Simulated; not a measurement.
# Al, 108 atoms: molecular dynamics on a GPU

Wanted: a short trajectory of Al in a cell of 108 atoms; the run's time is noted too.

All numbers below are computed with an electronic-structure code early development (run time, molecular dynamics, PBE, PAW).

## (1) The cell

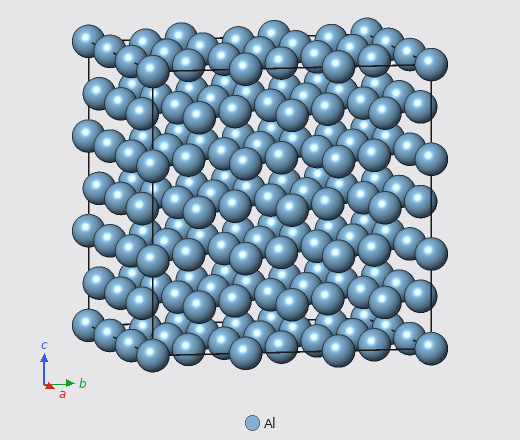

The cell, seen slightly off an axis (aluminium light blue).

It holds 108 Al; a = 12.150 Å, b = 12.150 Å, c = 12.150 Å, α = 90.00°, β = 90.00°, γ = 90.00°; 16.61 Å³ an atom; space group Fm-3m.

## (2) The run

Input file input.yaml:

```yaml
crystal:
  lattice:
    - [12.15, 0, 0]
    - [0, 12.15, 0]
    - [0, 0, 12.15]
  atoms:
    - { symbol: Al, position: [0.0, 0.0, 0.0] }
    - { symbol: Al, position: [0.0, 0.166666667, 0.166666667] }
    - { symbol: Al, position: [0.166666667, 0.0, 0.166666667] }
    - { symbol: Al, position: [0.166666667, 0.166666667, 0.0] }
    - { symbol: Al, position: [0.0, 0.0, 0.333333333] }
    - { symbol: Al, position: [0.0, 0.166666667, 0.5] }
    - { symbol: Al, position: [0.166666667, 0.0, 0.5] }
    - { symbol: Al, position: [0.166666667, 0.166666667, 0.333333333] }
    # [... 96 atom lines left out ...]
    - { symbol: Al, position: [0.666666667, 0.666666667, 0.666666667] }
    - { symbol: Al, position: [0.666666667, 0.833333333, 0.833333333] }
    - { symbol: Al, position: [0.833333333, 0.666666667, 0.833333333] }
    - { symbol: Al, position: [0.833333333, 0.833333333, 0.666666667] }
kpoints:
  mp_grid: { grid: [2, 2, 2] }
hamiltonian:
  xc: pbe
  pseudopotentials: { kind: paw, source: jth }
magnetization:
  spin_polarized: false
scf:
  occupations: { method: fermi_dirac, width: "0.1 eV" }
output:
  forces: true
  stress: false
md:
  ensemble: nvt_langevin
  temperature: 900
  timestep: 2.0
  n_steps: 12
  seed: 7
  initial_velocities: maxwell_boltzmann
```

Run with:

```bash
dft run input --backend cuda --devices 1 --threads 11 --events-out ev
```

Output is read from the event file ev (JSON lines; wall_s counts from the launch). This is an excerpt: events on set-up of hardware, phases and memory, routine notices, empty fields, the tables of k points, levels and occupations and some bookkeeping fields are left out, and numbers are rounded. Long arrays show their count and first entries.

ev:

```text
{"event":"deck_notice","wall_s":0.001,"data":{"kind":"symmetry_auto_disabled","severity":"warning","detail":"md: disabling space-group detection — thermal motion breaks the input geometry's symmetry, so the full k-mesh is solved, and no spatial operation symmetrises the density"}}
[... left out: 1 deck_notice ...]
{"event":"step_started","wall_s":0.001,"data":{"kind":"md"}}
{"event":"scf_started","wall_s":0.373,"data":{"index":0,"role":"production"}}
{"event":"setup","wall_s":0.501,"data":{"n_atoms":108,"n_el":324.0,"n_k":8,"n_k_mesh":8,"folded_by_time_reversal":false,"n_antiunitary_ops":0,"initial_density":"atomic_superposition","n_pw_gamma":55467,"n_alloc":8,"k_batch":1,"species":[{"symbol":"Al","nonlocal_form":{"tabulated_projectors":{"radial_projectors":[{"l":0,"count":2},{"l":1,"count":2}]}}}],"paw_one_centre_angular_grids":[{"symbol":"Al","lebedev_points":302}],"projector_cells":{"n_cells":8,"n_pools":1,"resident_cells":8,"residency":"resident"},"max_iter":100,"dr2_threshold_ev":1e-07,"energy_gate_ev":0.0001,"density_gate_e_per_ang3":0.0001,"memory":{"phase":"scf loop","residency_gib":7.868267,"carriers":[{"label":"plane-wave basis","size_gib":0.05693,"class":"derived"},{"label":"ion tables","size_gib":0.295505,"class":"derived"},{"label":"hartree kernel","size_gib":0.006592,"class":"deri [...]
{"event":"scf_iter","wall_s":11.024,"data":{"iter":1,"output_side_evaluated":false,"harris_foulkes_ev":-58049.028218,"e_count_term_ev":0.0,"delta":0.02149,"dr2_ev":7.967845,"dr2_onsite_ev":1.149505,"dr2_onsite_gated":true,"dr2_pauli_tau_gated":false,"ethr_ev":0.002552,"mixer_reset":false,"diag":{"n_sweeps_mean":6.125,"n_hpsi":16754,"n_hpsi_hi":16754,"max_res_ev":1.169914,"ethr_eff_ev":0.002552,"notcnv":0,"deferred":0,"dependent":0,"truncated":0,"double_width_solves":0,"n_k_pools":1,"n_density_pools":1,"spin_down_copied":false},"msr1":{"sigma":0.5,"beta_p":1.0},"discarded_pass":{"ethr_ev":0.1,"density_residual_energy_ev":8.267054}}}
{"event":"scf_iter","wall_s":13.316,"data":{"iter":2,"output_side_evaluated":false,"harris_foulkes_ev":-58048.104646,"e_count_term_ev":0.0,"abs_delta_harris_foulkes_plus_count_term_ev":0.923572,"delta":0.0132,"dr2_ev":3.090401,"dr2_onsite_ev":0.279109,"dr2_onsite_gated":true,"dr2_pauli_tau_gated":false,"band_drift_ev":0.02008,"ethr_ev":0.002459,"mixer_reset":false,"diag":{"n_sweeps_mean":4.375,"n_hpsi":3966,"n_hpsi_hi":3966,"max_res_ev":0.269483,"ethr_eff_ev":0.002459,"notcnv":0,"deferred":0,"dependent":0,"truncated":0,"double_width_solves":0,"n_k_pools":1,"n_density_pools":1,"spin_down_copied":false},"realised_step":{"norm":34142.461867,"residual_ratio":0.607924},"msr1":{"solve":{"alpha":1.036986,"effective_rank":1.0,"pred_reduction":0.194048,"tr_active":false,"ritz":{"n_memories":1,"values":[{"re":1.035733,"im":0.0,"residual":0.03602,"roundoff_am [...]
{"event":"scf_iter","wall_s":18.493,"data":{"iter":3,"output_side_evaluated":false,"harris_foulkes_ev":-58047.331116,"e_count_term_ev":0.0,"abs_delta_harris_foulkes_plus_count_term_ev":0.77353,"delta":0.00073,"dr2_ev":0.007522,"dr2_onsite_ev":0.005301,"dr2_onsite_gated":true,"dr2_pauli_tau_gated":false,"band_drift_ev":0.02346,"ethr_ev":2.32e-06,"mixer_reset":false,"diag":{"n_sweeps_mean":8.0,"n_hpsi":8621,"n_hpsi_hi":8621,"max_res_ev":0.279777,"ethr_eff_ev":2.32e-06,"notcnv":2,"deferred":0,"dependent":0,"truncated":0,"double_width_solves":0,"n_k_pools":1,"n_density_pools":1,"spin_down_copied":false},"realised_step":{"norm":50831.12934,"residual_ratio":0.06169},"period2_ratio":1.909595,"msr1":{"solve":{"alpha":1.041638,"effective_rank":0.969359,"pred_reduction":0.226167,"tr_active":false,"ritz":{"n_memories":2,"values":[{"re":1.001339,"im":0.0,"resi [...]
[... 12 lines left out ...]
{"event":"density_extrapolation","wall_s":90.715,"data":{"scheme":"transplant","delta_rho_rms_e_ang3":0.02065,"sad_shift_rms_e_ang3":0.002319,"n_densities":4,"n_orbital_sets":3}}
[... left out: 1 scf_started, 1 setup, 6 scf_iter, 1 scf_done ...]
{"event":"md_step","wall_s":122.578,"data":{"step":2,"time_fs":4.0,"lagrangian_ev":-58047.012466,"lagrangian_sigma0_ev":-58046.399932,"e_kin_ev":11.973199,"temperature_k":857.674136,"n_scf":6,"n_hpsi":45513,"n_hpsi_bands":0,"positions_ang":{"n":108,"first":[[0.02885,0.006048,-0.007479],[-0.003473,2.006977,2.038517],[2.033823,-0.01756,2.023351]]},"velocities_ang_fs":{"n":108,"first":[[0.006324,0.001616,-0.002172],[-0.001316,-0.00512,0.004265],[0.000904,-0.004725,-0.001647]]},"forces_ev_ang":{"n":108,"first":[[-0.13387,0.01084,0.106871],[-0.06,0.03258,-0.06684],[-0.0264,0.08821,0.02516]]}}}
[... left out: 9 density_extrapolation, 9 scf_started, 9 setup, 48 scf_iter, 9 scf_done, 8 md_step ...]
{"event":"md_step","wall_s":382.328,"data":{"step":11,"time_fs":22.0,"lagrangian_ev":-58040.452415,"lagrangian_sigma0_ev":-58039.900021,"e_kin_ev":6.955772,"temperature_k":498.261644,"n_scf":5,"n_hpsi":33411,"n_hpsi_bands":0,"positions_ang":{"n":108,"first":[[0.17573,0.04794,0.006346],[-0.02908,1.846024,2.157239],[1.991911,-0.07747,2.002869]]},"velocities_ang_fs":{"n":108,"first":[[0.00651,0.002118,0.003261],[-0.004536,-0.01022,0.005021],[-0.001941,-0.002548,-0.000973]]},"forces_ev_ang":{"n":108,"first":[[-0.97536,-0.164548,0.123402],[-0.42439,0.92624,-0.876087],[0.239131,0.483088,0.341851]]}}}
{"event":"density_extrapolation","wall_s":382.393,"data":{"scheme":"transplant","delta_rho_rms_e_ang3":0.02126,"sad_shift_rms_e_ang3":0.001585,"n_densities":4,"n_orbital_sets":3}}
{"event":"scf_started","wall_s":382.400,"data":{"index":12,"role":"production"}}
[... left out: 1 setup, 6 scf_iter ...]
{"event":"scf_done","wall_s":413.881,"data":{"n_iterations":6,"n_hpsi":44414,"n_hpsi_bands":0,"free_energy_ev":-58039.683012,"lagrangian_ev":-58039.683012,"components":{"e_band":1107.170653,"e_kinetic":2439.227788,"e_local":431.744822,"e_nonlocal":1683.065565,"e_hartree":42.050343,"e_xc":-3149.502225,"e_vxc":-3244.34034,"e_exx":0.0,"e_hubbard":0.0,"e_vhub":0.0,"e_paw":-51612.29484,"e_vpaw":-286.628971,"e_augmentation_tail":0.0006841,"e_vtau":0.0,"e_constraint_dc":0.0,"e_ewald":-7872.878801,"e_disp":0.0,"e_smearing":-1.096349,"e_veff_alias":1.455e-11,"e_penalty":0.0},"n_electrons":324.0,"fermi_energy_ev":7.750019,"magnetization_mub":0.0,"absolute_magnetization_mub":0.0,"n_hpsi_outside_levels":376,"missing_band_search":"none_missing","greatest_one_centre_occupation":{"electrons":0.208285,"limit":2.0,"site":41,"element":"Al","l":0},"post_processed":fa [...]
{"event":"md_step","wall_s":413.896,"data":{"step":12,"time_fs":24.0,"lagrangian_ev":-58039.683012,"lagrangian_sigma0_ev":-58039.134838,"e_kin_ev":6.32674,"temperature_k":453.20226,"n_scf":6,"n_hpsi":44414,"n_hpsi_bands":0,"positions_ang":{"n":108,"first":[[0.189793,0.05203,0.01166],[-0.03762,1.826847,2.164747],[1.989805,-0.08437,2.001156]]},"velocities_ang_fs":{"n":108,"first":[[0.007523,0.001959,0.002042],[-0.003992,-0.008909,0.002467],[-0.0001578,-0.004335,-0.000726]]},"forces_ev_ang":{"n":108,"first":[[-1.05938,-0.213594,0.08596],[-0.398317,1.070718,-0.932651],[0.259291,0.538396,0.379971]]}}}
{"event":"nscf","wall_s":414.008,"data":{"n_k":8,"n_bands":270,"n_guard_bands":0,"n_alloc":8,"k_batch":1}}
{"event":"finished","wall_s":427.963,"data":{"n_pw":55467,"n_kpoints":8,"n_symmetry_ops":1,"n_electrons":324.0,"fermi_energy_ev":7.750019,"magnetization_mub":0.0,"absolute_magnetization_mub":0.0,"n_hpsi_outside_levels":376,"missing_band_search":"none_missing","greatest_one_centre_occupation":{"electrons":0.208285,"limit":2.0,"site":41,"element":"Al","l":0},"n_iterations":6,"n_hpsi":59521,"n_hpsi_bands":15107,"eigensolver":"davidson","preconditioner":"Kerker","mixing_algorithm":"MSR1","scf_correction_max_component_ev_ang":9.004e-05,"dielectric_reading":{"verdict":"not_negative","readings":[{"re":1.9685,"abs_im":0.0,"n_memories":1},{"re":1.110395,"abs_im":0.0,"n_memories":2},{"re":1.159683,"abs_im":0.0,"n_memories":3},{"re":1.102258,"abs_im":0.0,"n_memories":4}],"read_at":"this_close"},"following":{"outcome":"not_followed","why":"no_negative_reading" [...]
{"event":"device_alloc_peak","wall_s":428.002,"data":{"alloc_peak_gib":[31.632676]}}
{"event":"step_finished","wall_s":428.003,"data":{"kind":"md"}}
```

It took 7.2 min on 1 × NVIDIA GB300 Max-Q with 11 threads of Arm Neoverse V2 (Grace), shared host; peak host memory 2.7 GiB. GPU memory at its peak: 32 GiB.

## (3) Derived from the events

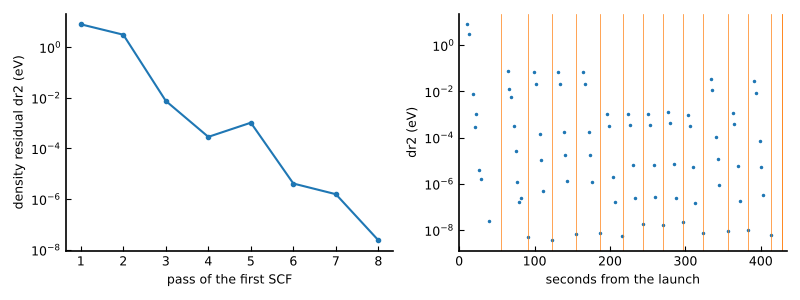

Density residual in the first SCF (left) and of all passes against time (right; orange lines mark finished steps).

Where the time went, from the events:

| stage | seconds | share (%) |
| --- | --- | --- |
| start-up | 0.37 | 0 |
| first SCF | 40 | 9 |
| all after it | 390 | 91 |

The trajectory:

| time (fs) | T (K) | potential (meV/atom) | SCF passes |
| --- | --- | --- | --- |
| 0.0 | 892 | 0.0 | 8 |
| 2.0 | 857 | 0.7 | 9 |
| 4.0 | 858 | 2.9 | 6 |
| 6.0 | 852 | 6.4 | 6 |
| 8.0 | 807 | 11.2 | 6 |
| 10.0 | 772 | 17.0 | 5 |
| 12.0 | 753 | 23.9 | 5 |
| 14.0 | 688 | 31.6 | 5 |
| 16.0 | 625 | 39.7 | 5 |
| 18.0 | 573 | 47.8 | 5 |
| 20.0 | 533 | 55.8 | 6 |
| 22.0 | 498 | 63.6 | 5 |
| 24.0 | 453 | 70.7 | 6 |

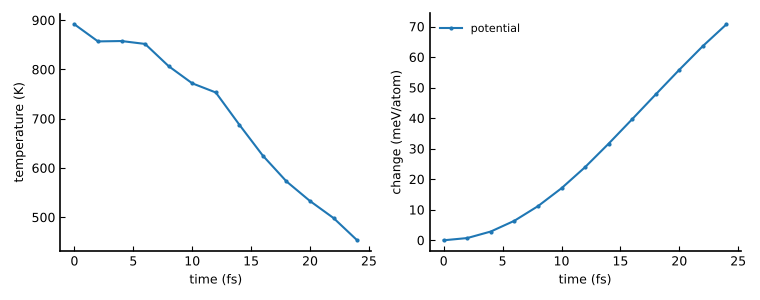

Temperature and energies against time.

## (4) What came out

```
                      quantity                                                                                     value
time per pass of the first SCF                                                                                     4.9 s
                   free energy                                                        -58039.6830 eV (-537.4045 eV/atom)
          electrons solved for                                                                                       324
             SCF passes in all                                                                                        77
                 largest force                                                                                2.009 eV/Å
                         steps                                                                             12 of 2.00 fs
   temperature, first and last                                                                                892, 453 K
          time a step (median)                                                                                      30 s
                     wall time  7.2 min (1 × NVIDIA GB300 Max-Q with 11 threads of Arm Neoverse V2 (Grace), shared host)
```

What this shows: The largest share of the engine's clock (91 %) was the work after the first SCF. A step took about 30 s, so a picosecond at this time step would take some 4.2 h. 24 fs are too few for averages.
